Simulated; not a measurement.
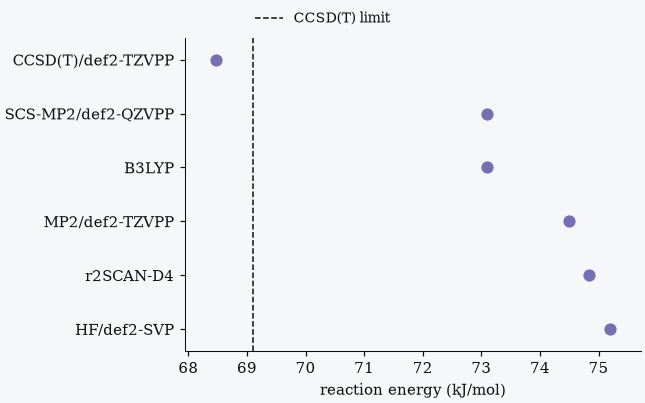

Electronic reaction energy of BHSBrCl (SB(Cl)Br) + CH₄ (C) → CH₄BBrS (CB(S)Br) + HCl (Cl) (SMILES in brackets) at several levels (functionals in def2-TZVPP unless a basis is named), isolated molecules at PBE0-D4 triple-zeta geometries, minima by their frequencies, no zero-point or thermal terms. The line is frozen-core CCSD(T) at the basis limit (MP2 extrapolated from triple and quadruple zeta, plus CCSD(T) less MP2 in a smaller set). No dispersion term is added to B3LYP. The distance of CCSD(T)/def2-TZVPP, SCS-MP2/def2-QZVPP, MP2/def2-TZVPP and HF/def2-SVP to the limit includes basis error.

Question: What do zero-point energy and temperature add?

Answer: Zero-point change −6.5 kJ/mol; at 298.15 K and 1 bar the CCSD(T) limit plus thermal terms gives an enthalpy of reaction of 63.3 and a free energy of 60.2 kJ/mol (harmonic PBE0-D4 modes, ideal gas).

Question: Give the values.

Answer:
```tsv
level	kJ/mol	less CCSD(T) limit
CCSD(T)/def2-TZVPP	68.5	−0.6
SCS-MP2/def2-QZVPP	73.1	4.0
B3LYP	73.1	4.0
MP2/def2-TZVPP	74.5	5.4
r2SCAN-D4	74.8	5.7
HF/def2-SVP	75.2	6.1
CCSD(T) limit	69.1	0.0
```

Note: no scalar relativity up to krypton; outer-core shells are correlated without core-valence functions, which makes the correlated values less sure.
